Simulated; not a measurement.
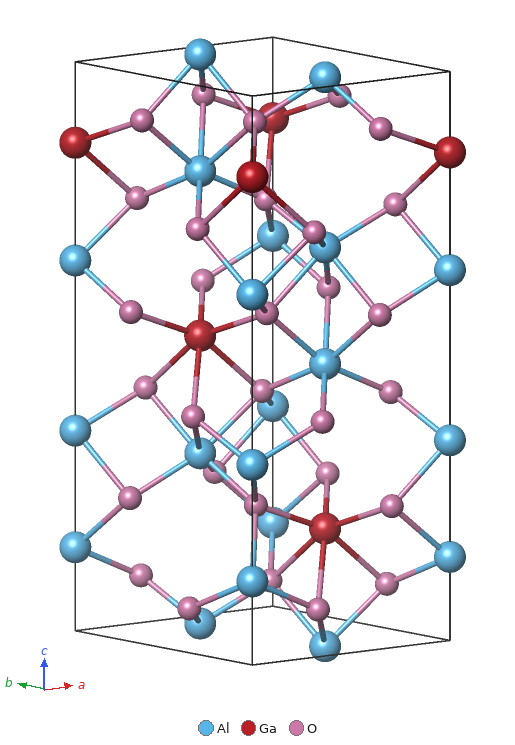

Ball-and-stick representation of a periodic structure, projected from a general direction. Lines trace the edges of the conventional unit cell.

Al₃GaO₆, space group R3 (No. 146), a = 4.82 Å, b = 4.82 Å, c = 13.10 Å, α = 90.00°, β = 90.00°, γ = 120.00°.

Results below were computed with difference of finished runs, DFT, HSE06, plane waves, PAW; the settings were plane-wave cutoff 420 eV.

Question: Is the electronic structure metallic or gapped?

Answer: An insulator at this level, with a gap of 6.84 eV.

The cell started as a structure type filled with these elements by a generator (whether the compound takes this form wasn't checked). Earlier steps of the study may have refined or changed the cell and positions. An electronic-structure calculation with the program was run on it.
